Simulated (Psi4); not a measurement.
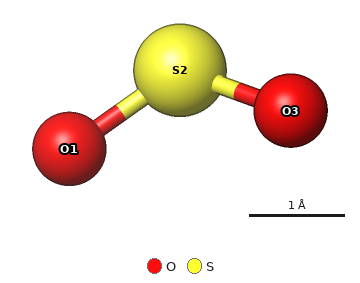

Fig. 1: The starting structure (ball-and-stick view, seen at a tilt; atoms are numbered from 1 in the order of the input).

Molecular dynamics, with input and output: SO₂ (part 1 of 2)

SO₂, SMILES O=S=O, computed with SVWN-RPA/6-31G, RKS (Psi4 1.11).

The geometry comes from this level: GFN2-xTB.

The input (o2s_ase.py)
```python
import numpy as np
from ase.calculators.psi4 import Psi4
from ase import Atoms
from ase import units
from ase.md.velocitydistribution import MaxwellBoltzmannDistribution, Stationary
from ase.md.verlet import VelocityVerlet

atoms = Atoms(['O', 'S', 'O'], positions=[
    [-0.970250, 0.629650, -0.459050],
    [0.280030, 0.371410, 0.194090],
    [0.690220, -1.001060, 0.264960],
])
calc = Psi4(atoms=atoms, method='svwn', basis='6-31G', memory='1600MB', num_threads=1, charge=0, multiplicity=1, label='calc', reference='rks')
atoms.calc = calc

MaxwellBoltzmannDistribution(atoms, temperature_K=600.0, rng=np.random.default_rng(486))
Stationary(atoms)
dyn = VelocityVerlet(atoms, 0.25 * units.fs)
def show():
    ep, ek = atoms.get_potential_energy(), atoms.get_kinetic_energy()
    print(f'step {dyn.nsteps:3d}  Epot {ep:14.6f}  Ekin {ek:9.6f}  Etot {ep + ek:14.6f} eV  T {atoms.get_temperature():7.1f} K')
dyn.attach(show)
dyn.run(40)
```

Machine: 1 thread of AMD EPYC (Zen 5), 24 GiB of memory available, shared host.

Run as:
```bash
python o2s_ase.py
```

What the program printed
```
gradient() will perform analytic gradient computation.

   => Loading Basis Set <=

    Name: 6-31G
    Role: ORBITAL
    Keyword: BASIS

         ---------------------------------------------------------
                                   SCF
                              RKS Reference
                        1 Threads,   1525 MiB Core
         ---------------------------------------------------------

  ==> Geometry <==

    Molecular point group: c1
    Full point group: C1

    Geometry (in Angstrom), charge = 0, multiplicity = 1:

       Center              X                  Y                   Z               Mass
    ------------   -----------------  -----------------  -----------------  -----------------
         O           -1.190722228932     0.492051428953    -0.608738941634    15.994914619570
         S            0.281646551055     0.391210687055     0.187779230534    31.972071174400
         O            0.627741819813    -1.274038468471     0.233388959060    15.994914619570

  Running in c1 symmetry.

  Rotational constants: A =      0.98564  B =      0.29540  C =      0.22728 [cm^-1]
  Rotational constants: A =  29548.64778  B =   8855.76308  C =   6813.69193 [MHz]
  Nuclear repulsion =   92.878302814293704

  Charge       = 0
  Multiplicity = 1
  Electrons    = 32
  Nalpha       = 16
  Nbeta        = 16

  ==> Algorithm <==

  SCF Algorithm Type is DF.
  DIIS enabled.
  MOM disabled.
  Fractional occupation disabled.
  Guess Type is SAD.
  Energy threshold   = 1.00e-08
  Density threshold  = 1.00e-08
  Integral threshold = 1.00e-12

  ==> Primary Basis <==

  Basis Set: 6-31G
    Blend: 6-31G
    Number of shells: 17
    Number of basis functions: 31
    Number of Cartesian functions: 31
    Spherical Harmonics?: false
    Max angular momentum: 1

  ==> DFT Potential <==

   => LibXC <=

    Version 7.1.2

   => Composite Functional: SVWN <=

    Slater exchange
    Vosko, Wilk & Nusair (VWN5_RPA)

    Deriv               =              1
    GGA                 =          FALSE
    Meta                =          FALSE

    Exchange Hybrid     =          FALSE
    MP2 Hybrid          =          FALSE

   => Exchange Functionals <=

    1.0000         XC_LDA_X

   => Correlation Functionals <=

    1.0000   XC_LDA_C_VWN_RPA

   => LibXC Density Thresholds  <==

    XC_LDA_C_VWN_RPA:  1.00E-15
    XC_LDA_X:  1.00E-15

   => Molecular Quadrature <=

    Radial Scheme          =       TREUTLER
    Pruning Scheme         =           NONE
    Nuclear Scheme         =       TREUTLER

    Blocking Scheme        =         OCTREE
    BS radius alpha        =              1
    Pruning alpha          =              1
    Radial Points          =             75
    Spherical Points       =            302
    Total Points           =          64151
    Total Blocks           =            537
    Max Points             =            256
    Max Functions          =             31
    Weights Tolerance      =       1.00E-15

   => Loading Basis Set <=

    Name: (6-31G AUX)
    Role: JKFIT
    Keyword: DF_BASIS_SCF

  ==> Integral Setup <==

  DFHelper Memory: AOs need 0.003 GiB; user supplied 1.105 GiB.
  SCF_SUBTYPE=INCORE selected. In-core MEM_DF algorithm will be used.
  Using in-core AOs.

  ==> MemDFJK: Density-Fitted J/K Matrices <==

    J tasked:                   Yes
    K tasked:                    No
    wK tasked:                   No
    Memory [MiB]:              1131
    Algorithm:                 Core
    Schwarz Cutoff:           1E-12
    Mask sparsity (%):       0.6243
    Fitting Condition:        1E-10

   => Auxiliary Basis Set <=

  Basis Set: (6-31G AUX)
    Blend: CC-PVDZ-JKFIT
    Number of shells: 84
    Number of basis functions: 292
    Number of Cartesian functions: 292
    Spherical Harmonics?: false
    Max angular momentum: 3

  Cached 100.0% of DFT collocation blocks in 0.012 [GiB].

  Minimum eigenvalue in the overlap matrix is 4.9053687876E-02.
  Reciprocal condition number of the overlap matrix is 1.5910770480E-02.
    Using symmetric orthogonalization.

  ==> Pre-Iterations <==

  SCF Guess: Superposition of Atomic Densities via on-the-fly atomic UHF (no occupation information).

   -------------------------
    Irrep   Nso     Nmo
   -------------------------
     A         31      31
   -------------------------
    Total      31      31
   -------------------------

  ==> Iterations <==

                           Total Energy        Delta E     RMS |[F,P]|

   @DF-RKS iter SAD:  -546.19955356362414   -5.46200e+02   0.00000e+00
   @DF-RKS iter   1:  -546.20193529154017   -2.38173e-03   3.12522e-02 DIIS/ADIIS
   @DF-RKS iter   2:  -543.51939559371021    2.68254e+00   7.13343e-02 DIIS/ADIIS
   @DF-RKS iter   3:  -544.58997787353439   -1.07058e+00   6.27731e-02 DIIS/ADIIS
   @DF-RKS iter   4:  -545.81582209699889   -1.22584e+00   4.19284e-02 DIIS/ADIIS
   @DF-RKS iter   5:  -546.59242740606908   -7.76605e-01   1.05133e-02 DIIS/ADIIS
   @DF-RKS iter   6:  -546.64035234950643   -4.79249e-02   1.49844e-03 DIIS/ADIIS
   @DF-RKS iter   7:  -546.64042552883200   -7.31793e-05   1.66663e-03 DIIS/ADIIS
   @DF-RKS iter   8:  -546.64163799920891   -1.21247e-03   3.17528e-04 DIIS/ADIIS
   @DF-RKS iter   9:  -546.64168034008037   -4.23409e-05   4.95011e-05 DIIS
   @DF-RKS iter  10:  -546.64168137197225   -1.03189e-06   1.95035e-05 DIIS
   @DF-RKS iter  11:  -546.64168154009064   -1.68118e-07   2.60842e-06 DIIS
   @DF-RKS iter  12:  -546.64168154303889   -2.94824e-09   8.34970e-07 DIIS
   @DF-RKS iter  13:  -546.64168154333606   -2.97177e-10   1.55797e-07 DIIS
   @DF-RKS iter  14:  -546.64168154334652   -1.04592e-11   8.61127e-09 DIIS
  Energy and wave function converged.

  ==> Post-Iterations <==

   Electrons on quadrature grid:
      Ntotal   =   32.0000296693 ; deviation = 2.967e-05

    Orbital Energies [Eh]
    ---------------------

    Doubly Occupied:

       1A    -87.914452     2A    -18.714268     3A    -18.711833
       4A     -7.841655     5A     -5.897596     6A     -5.893750
       7A     -5.892470     8A     -0.998469     9A     -0.914958
      10A     -0.656042    11A     -0.448764    12A     -0.433722
      13A     -0.432413    14A     -0.321956    15A     -0.304173
      16A     -0.295407

    Virtual:

      17A     -0.241726    18A     -0.099385    19A     -0.091076
      20A      0.178899    21A      0.245112    22A      0.248351
      23A      0.251658    24A      0.740338    25A      0.773290
      26A      0.821973    27A      0.852989    28A      0.857377
      29A      0.935651    30A      1.200490    31A      1.298475

    Final Occupation by Irrep:
              A
    DOCC [    16 ]
    NA   [    16 ]
    NB   [    16 ]

  @DF-RKS Final Energy:  -546.64168154334652

   => Energetics <=

    Nuclear Repulsion Energy =             92.8783028142937042
    One-Electron Energy =                -939.7735785041436429
    Two-Electron Energy =                 341.0582743088698408
    DFT Exchange-Correlation Energy =     -40.8046801623663455
    Empirical Dispersion Energy =           0.0000000000000000
    VV10 Nonlocal Energy =                  0.0000000000000000
    Total Energy =                       -546.6416815433465217

Computation Completed

Properties will be evaluated at   0.000000,   0.000000,   0.000000 [a0]

Properties computed using the SCF density matrix

 Multipole Moments:

 ------------------------------------------------------------------------------------
     Multipole            Electronic (a.u.)      Nuclear  (a.u.)        Total (a.u.)
 ------------------------------------------------------------------------------------

 L = 1.  Multiply by 2.5417464519 to convert [e a0] to [Debye]
 Dipole X            :          0.5625154            0.0047272            0.5672426
 Dipole Y            :          0.7965800            0.0065662            0.8031462
 Dipole Z            :          0.3763546            0.0031517            0.3795064
 Magnitude           :                                                    1.0539607

 ------------------------------------------------------------------------------------

	total time  =          0 seconds =       0.00 minutes

         ------------------------------------------------------------
                                   SCF GRAD
         ------------------------------------------------------------

  ==> Geometry <==

    Molecular point group: c1
    Full point group: C1

    Geometry (in Angstrom), charge = 0, multiplicity = 1:

       Center              X                  Y                   Z               Mass
    ------------   -----------------  -----------------  -----------------  -----------------
         O           -1.190722228932     0.492051428953    -0.608738941634    15.994914619570
         S            0.281646551055     0.391210687055     0.187779230534    31.972071174400
         O            0.627741819813    -1.274038468471     0.233388959060    15.994914619570

  Nuclear repulsion =   92.878302814293704

  ==> Basis Set <==

  Basis Set: 6-31G
    Blend: 6-31G
    Number of shells: 17
    Number of basis functions: 31
    Number of Cartesian functions: 31
    Spherical Harmonics?: false
    Max angular momentum: 1

  ==> DFJKGrad: Density-Fitted SCF Gradients <==

    Gradient:                    1
    J tasked:                  Yes
    K tasked:                   No
    wK tasked:                  No
    Integrals threads:           1
    Memory [MiB]:             1144
    Schwarz Cutoff:          1E-12
    Fitting Condition:       1E-10

   => Auxiliary Basis Set <=

  Basis Set: (6-31G AUX)
    Blend: CC-PVDZ-JKFIT
    Number of shells: 84
    Number of basis functions: 292
    Number of Cartesian functions: 292
    Spherical Harmonics?: false
    Max angular momentum: 3

  ==> DFT Potential <==

   => LibXC <=

    Version 7.1.2

   => Composite Functional: SVWN <=

    Slater exchange
    Vosko, Wilk & Nusair (VWN5_RPA)

    Deriv               =              1
    GGA                 =          FALSE
    Meta                =          FALSE

    Exchange Hybrid     =          FALSE
    MP2 Hybrid          =          FALSE

   => Exchange Functionals <=

    1.0000         XC_LDA_X

   => Correlation Functionals <=

    1.0000   XC_LDA_C_VWN_RPA

   => LibXC Density Thresholds  <==

    XC_LDA_C_VWN_RPA:  1.00E-15
    XC_LDA_X:  1.00E-15

   => Molecular Quadrature <=

    Radial Scheme          =       TREUTLER
    Pruning Scheme         =           NONE
    Nuclear Scheme         =       TREUTLER

    Blocking Scheme        =         OCTREE
    BS radius alpha        =              1
    Pruning alpha          =              1
    Radial Points          =             75
    Spherical Points       =            302
    Total Points           =          64151
    Total Blocks           =            537
    Max Points             =            256
    Max Functions          =             31
    Weights Tolerance      =       1.00E-15

  -Total Gradient:
     Atom            X                  Y                   Z
    ------   -----------------  -----------------  -----------------
       1       -0.031296232018    -0.010867206749    -0.018053012447
       2        0.032737956392     0.057832914281     0.022893312706
       3       -0.001628065471    -0.047381034435    -0.004978038831

	total time  =          1 seconds =       0.02 minutes
```

Standard output
```
step   0  Epot  -14873.541270  Ekin  0.165566  Etot  -14873.375704 eV  T   427.0 K
step   1  Epot  -14873.527601  Ekin  0.151953  Etot  -14873.375648 eV  T   391.9 K
step   2  Epot  -14873.524408  Ekin  0.148801  Etot  -14873.375607 eV  T   383.7 K
step   3  Epot  -14873.531761  Ekin  0.156178  Etot  -14873.375583 eV  T   402.7 K
step   4  Epot  -14873.549551  Ekin  0.173974  Etot  -14873.375577 eV  T   448.6 K
step   5  Epot  -14873.577497  Ekin  0.201908  Etot  -14873.375589 eV  T   520.7 K
step   6  Epot  -14873.615148  Ekin  0.239529  Etot  -14873.375619 eV  T   617.7 K
step   7  Epot  -14873.661901  Ekin  0.286232  Etot  -14873.375669 eV  T   738.1 K
step   8  Epot  -14873.717005  Ekin  0.341269  Etot  -14873.375736 eV  T   880.1 K
step   9  Epot  -14873.779587  Ekin  0.403765  Etot  -14873.375822 eV  T  1041.2 K
step  10  Epot  -14873.848671  Ekin  0.472745  Etot  -14873.375926 eV  T  1219.1 K
step  11  Epot  -14873.923197  Ekin  0.547150  Etot  -14873.376047 eV  T  1411.0 K
step  12  Epot  -14874.002050  Ekin  0.625866  Etot  -14873.376184 eV  T  1614.0 K
step  13  Epot  -14874.084081  Ekin  0.707744  Etot  -14873.376337 eV  T  1825.1 K
step  14  Epot  -14874.168134  Ekin  0.791629  Etot  -14873.376505 eV  T  2041.4 K
step  15  Epot  -14874.253064  Ekin  0.876376  Etot  -14873.376688 eV  T  2260.0 K
step  16  Epot  -14874.337763  Ekin  0.960878  Etot  -14873.376885 eV  T  2477.9 K
step  17  Epot  -14874.421175  Ekin  1.044081  Etot  -14873.377094 eV  T  2692.5 K
step  18  Epot  -14874.502313  Ekin  1.125000  Etot  -14873.377313 eV  T  2901.1 K
step  19  Epot  -14874.580273  Ekin  1.202734  Etot  -14873.377539 eV  T  3101.6 K
step  20  Epot  -14874.654243  Ekin  1.276475  Etot  -14873.377768 eV  T  3291.8 K
step  21  Epot  -14874.723512  Ekin  1.345515  Etot  -14873.377997 eV  T  3469.8 K
step  22  Epot  -14874.787474  Ekin  1.409252  Etot  -14873.378222 eV  T  3634.2 K
step  23  Epot  -14874.845628  Ekin  1.467187  Etot  -14873.378441 eV  T  3783.6 K
step  24  Epot  -14874.897578  Ekin  1.518926  Etot  -14873.378653 eV  T  3917.0 K
step  25  Epot  -14874.943032  Ekin  1.564175  Etot  -14873.378858 eV  T  4033.7 K
step  26  Epot  -14874.981794  Ekin  1.602737  Etot  -14873.379057 eV  T  4133.1 K
step  27  Epot  -14875.013755  Ekin  1.634504  Etot  -14873.379251 eV  T  4215.0 K
step  28  Epot  -14875.038893  Ekin  1.659453  Etot  -14873.379440 eV  T  4279.4 K
step  29  Epot  -14875.057256  Ekin  1.677634  Etot  -14873.379622 eV  T  4326.3 K
step  30  Epot  -14875.068963  Ekin  1.689167  Etot  -14873.379796 eV  T  4356.0 K
step  31  Epot  -14875.074188  Ekin  1.694230  Etot  -14873.379958 eV  T  4369.1 K
step  32  Epot  -14875.073159  Ekin  1.693053  Etot  -14873.380106 eV  T  4366.0 K
step  33  Epot  -14875.066144  Ekin  1.685905  Etot  -14873.380239 eV  T  4347.6 K
step  34  Epot  -14875.053449  Ekin  1.673095  Etot  -14873.380354 eV  T  4314.5 K
step  35  Epot  -14875.035407  Ekin  1.654955  Etot  -14873.380452 eV  T  4267.8 K
step  36  Epot  -14875.012372  Ekin  1.631839  Etot  -14873.380533 eV  T  4208.2 K
step  37  Epot  -14874.984715  Ekin  1.604115  Etot  -14873.380600 eV  T  4136.7 K
step  38  Epot  -14874.952815  Ekin  1.572160  Etot  -14873.380655 eV  T  4054.3 K
step  39  Epot  -14874.917053  Ekin  1.536356  Etot  -14873.380697 eV  T  3961.9 K
step  40  Epot  -14874.877813  Ekin  1.497084  Etot  -14873.380729 eV  T  3860.7 K
```

Timing: the Psi4 run behind this (3 atoms in its input) needed 26 s of wall time on one thread of AMD EPYC 9B45 (Zen 5). The machine was shared with other jobs, which can slow a run.
